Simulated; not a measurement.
Geometry relaxation, with input and output: AlSiH₇O₃ (part 1 of 2)

AlSiH₇O₃, computed with RKS B3LYP-D4/def2-SVP.

The input holds or restrains some coordinates. It belongs to a series of runs on one base structure; here: pulled along the bonds that form and break, towards end A.

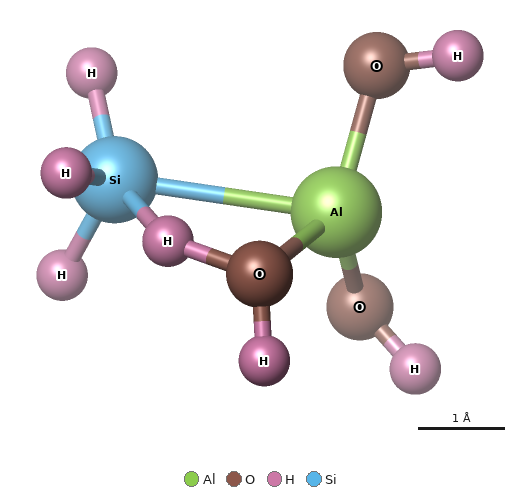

**Figure 1.** The starting structure (ball-and-stick view, seen at a tilt). Sticks mark near contacts.

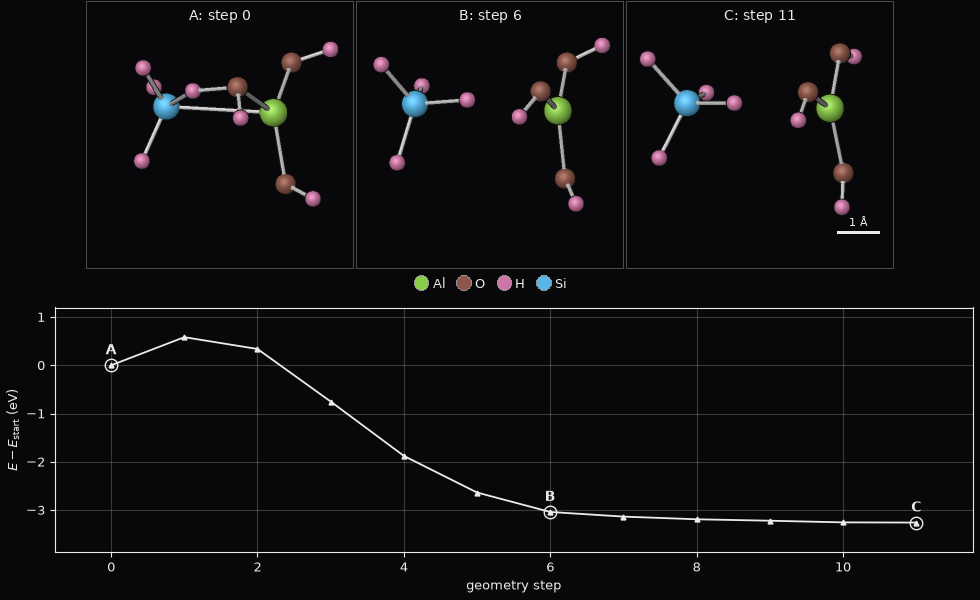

**Figure 2.** Frames of the restrained relaxation (ball-and-stick view, seen at a tilt) above the curves, on which the letters mark them (the first geometry is step 0 here and step 1 in the log).

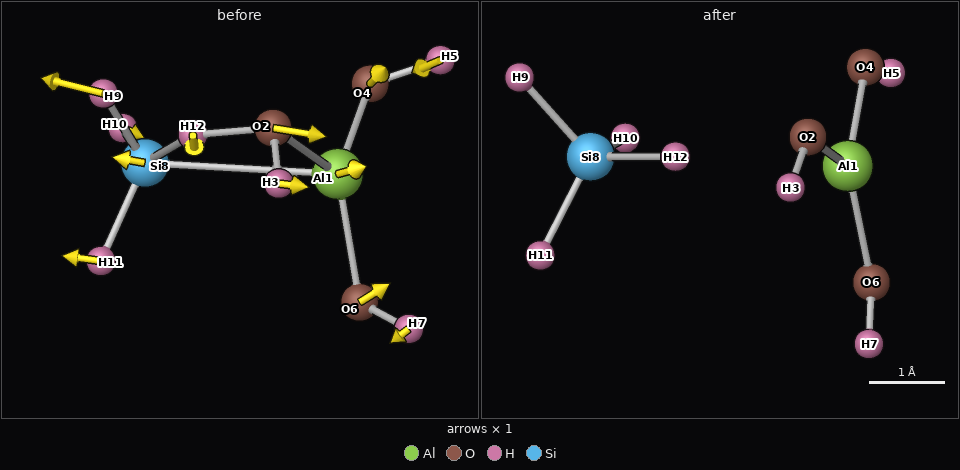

**Figure 3.** Before (left) and after (right) the restrained relaxation, at one scale (ball-and-stick view, seen at a tilt). The yellow arrows give the displacements, at true length. After 11 geometry steps the energy has fallen by 3.260 eV. The largest force component goes from 3.3 to 1 eV/Å. The atom that moves furthest after the best rigid fit is H9 (1.00 Å). By element the largest moves are H 1.00 Å, O 0.77 Å, Al 0.57 Å, Si 0.48 Å. Among the contacts that change: O2–H12 1.268 → 2.224 Å, Al1–Si8 2.620 → 3.517 Å, Al1–O2 2.130 → 1.746 Å, Si8–H12 1.683 → 1.477 Å. Bonds break: Al1–Si8 (2.62 → 3.52 Å). Among the angles that change: H9–Si8–H12 53.6° → 108.5°, H10–Si8–H12 146.6° → 110.4°, Al1–O6–H7 109.5° → 128.1°. (Atoms are counted from 1 in the order of the input.)

These pictures come from the run below.

**Input file**
```yaml
crystal:
  periodic: [false, false, false]
  atoms:
    - { symbol: Al, position_ang: [0.0, 0.0, 0.0] }
    - { symbol: O, position_ang: [0.0, 0.0, 2.13] }
    - { symbol: H, position_ang: [-0.9095, -0.2814, 2.4671] }
    - { symbol: O, position_ang: [1.5415, 0.0, -0.89] }
    - { symbol: H, position_ang: [1.8414, -0.9519, -1.0449] }
    - { symbol: O, position_ang: [-1.5415, 0.0, -0.89] }
    - { symbol: H, position_ang: [-2.0512, -0.8467, -0.6815] }
    - { symbol: Si, position_ang: [0.1174, 2.4836, 0.8261] }
    - { symbol: H, position_ang: [0.6937, 2.5244, 2.167] }
    - { symbol: H, position_ang: [0.9517, 3.2614, -0.0852] }
    - { symbol: H, position_ang: [-1.2275, 3.0508, 0.8577] }
    - { symbol: H, position_ang: [0.0594, 1.257, 1.9764] }
basis:
  gaussian: { orbitals: def2-SVP }
hamiltonian:
  xc: b3lyp
  dispersion: d4
relax:
  f_tol: 0.15
  max_steps: 25
  restrain:
    - { distance: [0, 7], at: 3.52, k: 30.0 }
    - { distance: [11, 1], at: 2.21, k: 30.0 }
    - { distance: [0, 1], at: 1.78, k: 30.0 }
    - { distance: [11, 7], at: 1.46, k: 30.0 }
```

Launched with:
```bash
dft run input.yaml --threads 4 --pin off --max-ram 5120MiB --backend cpu --events-out ev --progress --plain --runs-dir out
```

**Log**
```
The last accepted step is kept in [file] (removed where the run ends without a failure and the disk answers)
Engine: dft, x86_64-unknown-linux-gnu
Functional definition: B3LYP
  parameter a0 = 0.2
  parameter ax = 0.72
  parameter ac = 0.81
  exchange = (1 - a0 - ax)*slater_x + ax*b88_x + a0*exact_x
  correlation = (1 - ac)*vwn_rpa_c + ac*lyp_c
1140 factors; integrals over basis functions are off by at most 3.4e-4 eV
mean field evaluation 1: about -20708.5307 eV, gradient 8.6e1 eV
mean field evaluation 2: about -20665.1104 eV, gradient 1.7e2 eV
mean field evaluation 4: about -20721.7069 eV, gradient 1.3e1 eV
mean field evaluation 8: about -20722.0352 eV, gradient 3.8e-1 eV
mean field evaluation 16: about -20722.0356 eV, gradient 3.1e-5 eV
mean field -20722.03557236 eV, -761.5207613842 hartree, gradient 3.1e-5 eV, S^2 0.000000; 0 other end points of the search recorded, 0 dependent functions left out
the calculation of the forces begins
reference -20722.03586042 eV, -761.5207719701 hartree; 29, 29 occupied and 84, 84 virtual orbitals, 1140 factors
relax step   1: F+E_penalty+E_count = -20722.41399837 eV  Δ(F+E_penalty+E_count) = +0.000e0 eV  max|allowed force component| = 3.333e0 eV/Å  E_restraint = 28.04794703 eV  max|allowed force component, restraints' pulls added| = 2.956e1 eV/Å  Δτ_max = 0.0000 Å  (27 SCF iters, accepted)
  distance Al 0 - Si 7 = 2.6200 Å
  distance H 11 - O 1 = 1.2677 Å
  distance Al 0 - O 1 = 2.1300 Å
  distance H 11 - Si 7 = 1.6826 Å
these checks for a lower state are left out or cut short: starts, cluster_reference, orbital_swaps, neighbouring_geometries, increment
1140 factors; integrals over basis functions are off by at most 3.8e-4 eV
mean field -20721.46014533 eV, -761.4996148306 hartree, gradient 5.6e-5 eV, S^2 0.000000; 0 other end points of the search recorded, 0 dependent functions left out
[... from here on the field's lines of each further geometry are left out, up to the last ...]
relax step   2: F+E_penalty+E_count = -20721.83116684 eV  Δ(F+E_penalty+E_count) = +5.828e-1 eV  max|allowed force component| = 2.923e0 eV/Å  E_restraint = 10.95962352 eV  max|allowed force component, restraints' pulls added| = 2.003e1 eV/Å  Δτ_max = 0.1965 Å  (32 SCF iters, accepted)
relax step   3: F+E_penalty+E_count = -20722.07603438 eV  Δ(F+E_penalty+E_count) = -2.449e-1 eV  max|allowed force component| = 2.323e0 eV/Å  E_restraint = 2.78008892 eV  max|allowed force component, restraints' pulls added| = 9.315e0 eV/Å  Δτ_max = 0.1949 Å  (31 SCF iters, accepted)
relax step   4: F+E_penalty+E_count = -20723.16565623 eV  Δ(F+E_penalty+E_count) = -1.090e0 eV  max|allowed force component| = 2.274e0 eV/Å  E_restraint = 0.15142594 eV  max|allowed force component, restraints' pulls added| = 2.275e0 eV/Å  Δτ_max = 0.1945 Å  (30 SCF iters, accepted)
relax step   5: F+E_penalty+E_count = -20724.29212162 eV  Δ(F+E_penalty+E_count) = -1.126e0 eV  max|allowed force component| = 1.821e0 eV/Å  E_restraint = 0.04943794 eV  max|allowed force component, restraints' pulls added| = 1.966e0 eV/Å  Δτ_max = 0.1988 Å  (27 SCF iters, accepted)
relax step   6: F+E_penalty+E_count = -20725.05154342 eV  Δ(F+E_penalty+E_count) = -7.594e-1 eV  max|allowed force component| = 1.176e0 eV/Å  E_restraint = 0.04921606 eV  max|allowed force component, restraints' pulls added| = 1.442e0 eV/Å  Δτ_max = 0.1951 Å  (27 SCF iters, accepted)
relax step   7: F+E_penalty+E_count = -20725.45451501 eV  Δ(F+E_penalty+E_count) = -4.030e-1 eV  max|allowed force component| = 9.432e-1 eV/Å  E_restraint = 0.04108410 eV  max|allowed force component, restraints' pulls added| = 5.974e-1 eV/Å  Δτ_max = 0.2000 Å  (28 SCF iters, accepted)
relax step   8: F+E_penalty+E_count = -20725.55067148 eV  Δ(F+E_penalty+E_count) = -9.616e-2 eV  max|allowed force component| = 8.555e-1 eV/Å  E_restraint = 0.02789556 eV  max|allowed force component, restraints' pulls added| = 3.026e-1 eV/Å  Δτ_max = 0.2000 Å  (28 SCF iters, accepted)
relax step   9: F+E_penalty+E_count = -20725.60595492 eV  Δ(F+E_penalty+E_count) = -5.528e-2 eV  max|allowed force component| = 1.060e0 eV/Å  E_restraint = 0.02338752 eV  max|allowed force component, restraints' pulls added| = 2.496e-1 eV/Å  Δτ_max = 0.2000 Å  (29 SCF iters, accepted)
relax step  10: F+E_penalty+E_count = -20725.63579160 eV  Δ(F+E_penalty+E_count) = -2.984e-2 eV  max|allowed force component| = 9.306e-1 eV/Å  E_restraint = 0.02463043 eV  max|allowed force component, restraints' pulls added| = 2.172e-1 eV/Å  Δτ_max = 0.2000 Å  (27 SCF iters, accepted)
relax step  11: F+E_penalty+E_count = -20725.67030782 eV  Δ(F+E_penalty+E_count) = -3.452e-2 eV  max|allowed force component| = 1.018e0 eV/Å  E_restraint = 0.02699753 eV  max|allowed force component, restraints' pulls added| = 2.352e-1 eV/Å  Δτ_max = 0.1802 Å  (29 SCF iters, accepted)
the calculation of the forces begins
reference -20725.32104387 eV, -761.6415002350 hartree; 29, 29 occupied and 84, 84 virtual orbitals, 1140 factors
relax step  12: F+E_penalty+E_count = -20725.67397274 eV  Δ(F+E_penalty+E_count) = -3.665e-3 eV  max|allowed force component| = 1.034e0 eV/Å  E_restraint = 0.02503071 eV  max|allowed force component, restraints' pulls added| = 6.605e-2 eV/Å  Δτ_max = 0.0942 Å  (23 SCF iters, accepted)
  distance Al 0 - Si 7 = 3.5174 Å
  distance H 11 - O 1 = 2.2243 Å
  distance Al 0 - O 1 = 1.7458 Å
  distance H 11 - Si 7 = 1.4770 Å
1140 factors; integrals over basis functions are off by at most 7.8e-4 eV
mean field evaluation 96: about -20725.3207 eV, gradient 1.7e-1 eV
mean field -20725.32075221 eV, -761.6414895167 hartree, gradient 2.3e-5 eV, S^2 0.000000; 1 other end points of the search recorded, 0 dependent functions left out
the calculation of the forces begins
reference -20725.32104387 eV, -761.6415002350 hartree; 29, 29 occupied and 84, 84 virtual orbitals, 1140 factors
Total energy: -20725.67426440 eV, -761.6544808503 hartree
Atom 0 at     0.011670    -0.527292     0.190164 Å, force    -0.087858    -0.042671     1.034034 eV/Å
Atom 1 at    -0.139372    -0.742902     1.916026 Å, force     0.085731    -0.287500    -0.945010 eV/Å
Atom 2 at    -0.992073    -0.736221     2.359771 Å, force    -0.017908    -0.004664     0.018562 eV/Å
Atom 3 at     1.599993    -0.429855    -0.393452 Å, force     0.002925    -0.002727     0.005349 eV/Å
Atom 4 at     1.816575    -0.365291    -1.327077 Å, force     0.008580     0.001500    -0.008503 eV/Å
Atom 5 at    -1.286116    -0.450086    -0.906014 Å, force     0.003873     0.005184     0.003167 eV/Å
Atom 6 at    -2.223023    -0.550173    -0.722708 Å, force     0.000252    -0.005102    -0.004149 eV/Å
Atom 7 at     0.140371     2.857293     1.138963 Å, force     0.074303     0.481955    -0.110512 eV/Å
Atom 8 at     0.977190     3.462731     2.213285 Å, force    -0.001160    -0.019996    -0.015648 eV/Å
Atom 9 at     0.830559     2.986307    -0.173933 Å, force    -0.004823    -0.022948    -0.013110 eV/Å
Atom 10 at    -1.174906     3.558047     1.072337 Å, force     0.003231    -0.012400     0.001676 eV/Å
Atom 11 at    -0.085468     1.434642     1.465337 Å, force    -0.067147    -0.090632     0.034145 eV/Å
Dipole moment:    -0.543872     0.039559    -0.097371 e Å
```

**Trajectory as extended XYZ (Å, eV, eV/Å), 12 frames, from step=1 to step=12**
```
12
Properties=species:S:1:pos:R:3:forces:R:3 step=1 energy=-20722.41400
Al    0.0000    0.0000    0.0000    0.3858   3.2405   0.1266
O     0.0000    0.0000    2.1300   -1.6064  -0.1279  -0.7291
H    -0.9095   -0.2814    2.4671    1.4290   0.5747  -0.2585
O     1.5415    0.0000   -0.8900   -0.6224  -2.8514   0.7690
H     1.8414   -0.9519   -1.0449   -0.1943   1.7467  -0.0156
O    -1.5415    0.0000   -0.8900    0.0903  -2.6637   1.5414
H    -2.0512   -0.8467   -0.6815    0.5456   1.5682  -0.6918
Si    0.1174    2.4836    0.8261   -0.5417   0.3614  -2.5696
H     0.6937    2.5244    2.1670    0.2755   0.5374   1.1705
H     0.9517    3.2614   -0.0852    0.5332   0.4091  -0.0895
H    -1.2275    3.0508    0.8577   -0.5048   0.5379   0.3178
H     0.0594    1.2570    1.9764    0.2104  -3.3328   0.4289
```

Run time: the B3LYP-D4/def2-SVP relaxation behind this (12 atoms in its input) took 14 s on 4 threads of Intel Xeon 6975P-C (Granite Rapids), with a peak memory of 0.27 GiB. The host was shared with other jobs. The program was a development build.
